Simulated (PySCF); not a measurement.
# KLi (Lithium Potassium): CCSDT/STO-3G

Aim: the vertical ionisation energy of KLi (Lithium Potassium) at CCSDT/STO-3G, from 2 runs. Input form: a Python script.

The calculation is run with PySCF 2.14.0.

7 further runs of the same task are left out: 1 that didn't finish, 6 set aside as unsound or not needed.

**1. The structure to begin with**

The species is KLi (2 atoms), meant as a singlet with charge 0. As SMILES, `[Li][K]`. Geometry: the measured bond length.

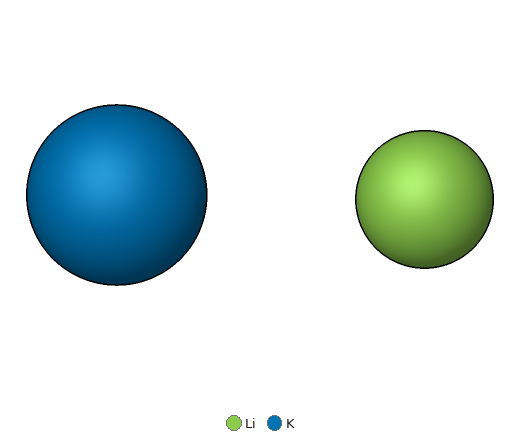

Viewed from a chosen angle; lithium green, potassium blue.

**2. A single-point energy at CCSDT/STO-3G**

run.py

```python
from pyscf import gto, cc

mol = gto.Mole()
mol.atom = [
    ('Li', (0.000000, 0.000000, 0.000000)),
    ('K', (0.000000, 0.000000, 3.270000)),
]
mol.basis = 'sto-3g'
mol.verbose = 3
mol.max_memory = 1860
mol.build()

hf = mol.RHF()
hf.conv_tol = 1e-10
hf.kernel()
if not hf.converged:
    hf = hf.newton().run(hf.mo_coeff, hf.mo_occ)

mycc = cc.CCSDT(hf, frozen=5)
mycc.kernel()
e_final = mycc.e_tot
print(f'total energy: {e_final:.8f} hartree')
```

The run is started by

```sh
$ OMP_NUM_THREADS=1 python run.py
```

Output:

```text
converged SCF energy = -600.424446379389
_make_eris_incore_RCCSDT

WARN: A large `blksize` is being used, which may cause large memory consumption
      for storing contraction intermediates. If memory is sufficient, consider using
      `pyscf.cc.rccsdt_highm.RCCSDT` instead.

WARN: A large `blksize_oovv` is being used, which may cause large memory consumption
      for storing contraction intermediates. If memory is sufficient, consider using
      `pyscf.cc.rccsdt_highm.RCCSDT` instead.

WARN: A large `blksize_oooo` is being used, which may cause large memory consumption
      for storing contraction intermediates. If memory is sufficient, consider using
      `pyscf.cc.rccsdt_highm.RCCSDT` instead.

RCCSDT converged
E(RCCSDT) = -600.4684998096992   E_corr = -0.04405343031030265
E_corr(same-spin) = -0.00451524761184756
E_corr(oppo-spin) = -0.0395381826984551
total energy: -600.46849981 hartree
```

Wall time 1.9 s (1 thread of Intel Xeon Platinum 8488C (Sapphire Rapids), shared host); peak memory 0.12 GiB.

**3. The doublet cation, same level**

job.py

```python
from pyscf import gto, scf, cc

molecule = gto.M(
    atom='''
Li     0.000000     0.000000     0.000000
K      0.000000     0.000000     6.179404
''',
    charge=1,
    verbose=3,
    spin=1,
    basis='sto-3g',
    max_memory=1860,
    unit='bohr',
)

myscf = scf.UHF(molecule)
myscf.conv_tol = 1e-10
myscf.kernel()
if not myscf.converged:
    myscf = myscf.newton().run(myscf.mo_coeff, myscf.mo_occ)

mycc = cc.CCSDT(myscf, frozen=5)
mycc.kernel()
etot = mycc.e_tot
print('E(%s) = %.9f' % ('CCSDT', etot))
```

The run is started by

```sh
$ OMP_NUM_THREADS=1 python job.py
```

Output:

```text
converged SCF energy = -600.341885896118  <S^2> = 0.75005668  2S+1 = 2.0000567
_make_eris_incore_UCCSDT

WARN: A large `blksize_v_aaa` is being used, which may cause large memory consumption
      for storing contraction intermediates. If memory is sufficient, consider using
      `pyscf.cc.uccsdt_highm.UCCSDT` instead.

WARN: A large `blksize_v_aab` is being used, which may cause large memory consumption
      for storing contraction intermediates. If memory is sufficient, consider using
      `pyscf.cc.uccsdt_highm.UCCSDT` instead.

UCCSDT converged
E(UCCSDT) = -600.3566173900467   E_corr = -0.01473149392824124
E_corr(same-spin) = -0.00374689424254126
E_corr(oppo-spin) = -0.0109845996857
E(CCSDT) = -600.356617390
```

Wall time 1.8 s (1 thread of Intel Xeon Platinum 8488C (Sapphire Rapids), shared host); peak memory 0.11 GiB.

**4. Outcome**

At CCSDT/STO-3G, 5 core orbitals frozen:

| quantity | value |
| --- | --- |
| singlet KLi: total energy | -600.46850 Eh |
| singlet KLi: dipole moment (Hartree–Fock density) | 6.28 D |
| singlet KLi: HOMO energy (Hartree–Fock orbitals) | -2.54 eV |
| singlet KLi: LUMO energy (Hartree–Fock orbitals) | 3.64 eV |
| singlet KLi: HOMO–LUMO gap (Hartree–Fock orbitals) | 6.17 eV |
| singlet KLi: correlation energy (5 core orbitals frozen) | -44.1 mEh |
| singlet KLi: T1 diagnostic | 0.020 |
| doublet cation: total energy | -600.35662 Eh |
| doublet cation: HOMO energy (Hartree–Fock orbitals) (highest over α and β) | -9.71 eV |
| doublet cation: LUMO energy (Hartree–Fock orbitals) (lowest over α and β) | -2.08 eV |
| doublet cation: correlation energy (5 core orbitals frozen) | -14.7 mEh |
| doublet cation: ⟨S²⟩ of the reference determinant | 0.750 |
| doublet cation: T1 diagnostic | 0.004 |
| vertical ionisation energy (to the doublet cation) | 3.044 eV |

In words: Removing an electron at fixed nuclei costs 3.04 eV (70 kcal/mol). In a minimal basis such a difference can be off by several eV, whatever the method. The T1 diagnostic (singlet KLi) of 0.020 is above the customary mark for such species, so a single reference may not serve.
